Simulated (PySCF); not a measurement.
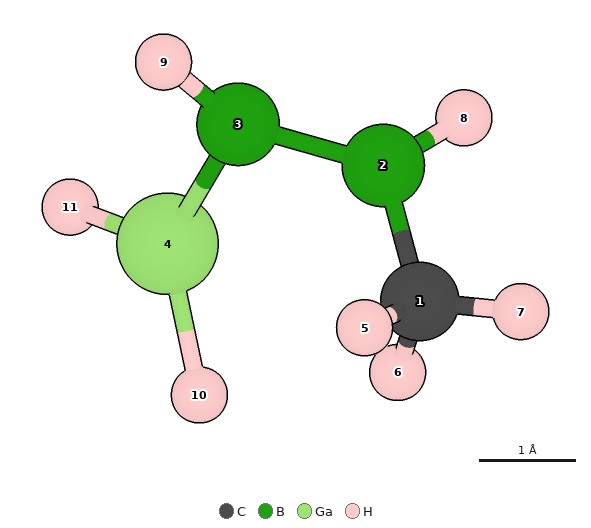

*The input geometry (ball-and-stick view, seen at a tilt; atoms are numbered from 1 in the order of the input). Sticks mark near contacts.*

Property calculation, with input and output: CH$_{7}$B$_{2}$Ga

System: CH$_{7}$B$_{2}$Ga, SMILES CB[BH][GaH2].
Method: BP86/6-31G*, RKS (PySCF 2.14.0).

The geometry comes from this level: GFN2-xTB.

### Input (calc.py)
```python
import numpy
from pyscf import gto, scf, dft, lo

molecule = gto.M(
    atom='mol.xyz',
    spin=0,
    verbose=3,
    max_memory=1860,
    basis='6-31g*',
    charge=0,
)

mf = dft.RKS(molecule, xc='bp86')
mf.grids.level = 4
mf.conv_tol = 1e-06
mf.kernel()

energy = mf.e_tot
print('E = %.10f Eh' % energy)
mf.analyze()
quad = mf.quad_moment()
occ = mf.mo_coeff[:, mf.mo_occ > 0]
iaos = lo.vec_lowdin(lo.iao.iao(molecule, occ), mf.get_ovlp())
c = iaos.T @ mf.get_ovlp() @ occ
pop_iao, q_iao = scf.hf.mulliken_pop(lo.iao.reference_mol(molecule), (c * mf.mo_occ[mf.mo_occ > 0]) @ c.T, numpy.eye(c.shape[0]), verbose=0)
print('IAO charges', numpy.round(q_iao, 4))
```

### File mol.xyz
```
11

C     -1.133650     1.141640     0.226540
B     -0.850150    -0.368550     0.661680
B      0.626890    -0.762110     1.044990
Ga     1.496710    -0.826350    -0.911120
H     -0.557930     1.884600     0.775730
H     -0.826740     1.214480    -0.825690
H     -2.182970     1.422520     0.272860
H     -1.712760    -1.133830     0.403430
H      1.338520    -0.934850     1.956130
H      1.292770     0.298870    -2.062580
H      2.509290    -1.936440    -1.541970
```

Launch command:
```bash
OMP_NUM_THREADS=1 python calc.py
```

### The program's output
```
converged SCF energy = -2016.7636979887
E = -2016.7636979887 Eh
**** MO energy ****
MO #1   energy= -371.056374248071  occ= 2
MO #2   energy= -45.3865313672689  occ= 2
MO #3   energy= -40.2337416065582  occ= 2
MO #4   energy= -40.2299790932306  occ= 2
MO #5   energy= -40.2298494023048  occ= 2
MO #6   energy= -9.88900988174985  occ= 2
MO #7   energy= -6.52437794848454  occ= 2
MO #8   energy= -6.49789209503564  occ= 2
MO #9   energy= -5.29565911533774  occ= 2
MO #10  energy= -3.62794483927743  occ= 2
MO #11  energy= -3.61662531964362  occ= 2
MO #12  energy= -3.61604497050465  occ= 2
MO #13  energy= -0.742112262685623 occ= 2
MO #14  energy= -0.737506966616937 occ= 2
MO #15  energy= -0.737247704086411 occ= 2
MO #16  energy= -0.733131631053226 occ= 2
MO #17  energy= -0.730828961273108 occ= 2
MO #18  energy= -0.636118061723999 occ= 2
MO #19  energy= -0.481420213614829 occ= 2
MO #20  energy= -0.405142737436408 occ= 2
MO #21  energy= -0.386809075024028 occ= 2
MO #22  energy= -0.366065308906725 occ= 2
MO #23  energy= -0.355322532281212 occ= 2
MO #24  energy= -0.290939295605111 occ= 2
MO #25  energy= -0.28424931970546  occ= 2
MO #26  energy= -0.253441755120573 occ= 2
MO #27  energy= -0.223455979231439 occ= 2
MO #28  energy= -0.127749478528179 occ= 0
MO #29  energy= -0.0771113014092015 occ= 0
MO #30  energy= -0.0460455979431975 occ= 0
MO #31  energy= 0.0229226563887774 occ= 0
MO #32  energy= 0.0601473433005513 occ= 0
MO #33  energy= 0.0751377463583691 occ= 0
MO #34  energy= 0.0797960729037288 occ= 0
MO #35  energy= 0.107219394633661  occ= 0
MO #36  energy= 0.12000653539805   occ= 0
MO #37  energy= 0.133480820015358  occ= 0
MO #38  energy= 0.1378098298367    occ= 0
MO #39  energy= 0.15057210449521   occ= 0
MO #40  energy= 0.187911642948825  occ= 0
MO #41  energy= 0.202331346652805  occ= 0
MO #42  energy= 0.216651547438897  occ= 0
MO #43  energy= 0.246918604568711  occ= 0
MO #44  energy= 0.277560135675363  occ= 0
MO #45  energy= 0.341032919846039  occ= 0
MO #46  energy= 0.358929077935468  occ= 0
MO #47  energy= 0.383116562435265  occ= 0
MO #48  energy= 0.43063177654073   occ= 0
MO #49  energy= 0.439064316244818  occ= 0
MO #50  energy= 0.456508810094937  occ= 0
MO #51  energy= 0.484098616244816  occ= 0
MO #52  energy= 0.50884161323952   occ= 0
MO #53  energy= 0.537520334207628  occ= 0
MO #54  energy= 0.584696709213588  occ= 0
MO #55  energy= 0.597347912505768  occ= 0
MO #56  energy= 0.617596323601728  occ= 0
MO #57  energy= 0.642188490469945  occ= 0
MO #58  energy= 0.687306570872654  occ= 0
MO #59  energy= 0.752826929442594  occ= 0
MO #60  energy= 0.81981367599167   occ= 0
MO #61  energy= 0.843849345270478  occ= 0
MO #62  energy= 0.858850689288915  occ= 0
MO #63  energy= 0.898834879646311  occ= 0
MO #64  energy= 0.913146024273481  occ= 0
MO #65  energy= 0.914918563002884  occ= 0
MO #66  energy= 0.988236753281822  occ= 0
MO #67  energy= 1.05975077237539   occ= 0
MO #68  energy= 1.1835039835231    occ= 0
MO #69  energy= 1.22582935701957   occ= 0
MO #70  energy= 1.28042855757706   occ= 0
MO #71  energy= 1.33786683122671   occ= 0
MO #72  energy= 1.37401240913309   occ= 0
MO #73  energy= 1.51513905345895   occ= 0
MO #74  energy= 1.51695910707026   occ= 0
MO #75  energy= 1.60396079479027   occ= 0
MO #76  energy= 1.67444488805626   occ= 0
MO #77  energy= 1.86510553655487   occ= 0
MO #78  energy= 1.90149634135051   occ= 0
MO #79  energy= 1.97614474531382   occ= 0
MO #80  energy= 2.12276343548159   occ= 0
MO #81  energy= 2.21953247199      occ= 0
MO #82  energy= 2.28473588449691   occ= 0
MO #83  energy= 2.35018956579861   occ= 0
MO #84  energy= 2.74631215345134   occ= 0
MO #85  energy= 2.79042623009222   occ= 0
MO #86  energy= 2.79431777229568   occ= 0
MO #87  energy= 2.8371355949741    occ= 0
MO #88  energy= 2.93370144005256   occ= 0
 ** Mulliken atomic charges  **
charge of    0C =     -0.37735
charge of    1B =     -0.06333
charge of    2B =     -0.10705
charge of    3Ga =      0.15031
charge of    4H =      0.11069
charge of    5H =      0.13929
charge of    6H =      0.12017
charge of    7H =      0.04197
charge of    8H =      0.06685
charge of    9H =     -0.04507
charge of   10H =     -0.03649
Dipole moment(X, Y, Z, Debye): -0.33132,  0.52278,  0.75981
Traceless quadrupole moment (Debye*A):

IAO charges [-0.5211 -0.0259 -0.172   0.3499  0.1439  0.171   0.156   0.0398  0.0632
 -0.1084 -0.0965]
```

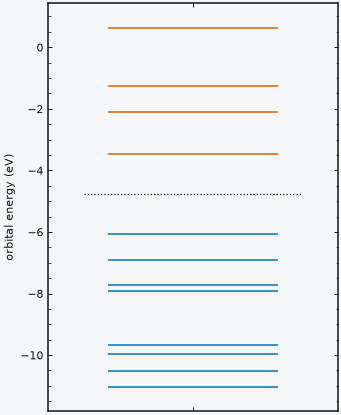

*Orbital energies near the frontier; the dotted line parts filled from empty levels, and levels within 0.02 eV of each other stand side by side.*

Highest filled −6.08 eV, lowest empty −3.48 eV, 2.60 eV apart.

### Results in brief

- outcome: converged
- total energy: −2016.763698 hartree
- basis functions: 88
- HOMO: −6.08 eV
- LUMO: −3.48 eV
- dipole moment: 0.98 D
- hardware: 1 thread of Arm Neoverse V1, 24 GiB of memory available, shared host
- wall time: 17 s
- peak memory: 0.45 GiB
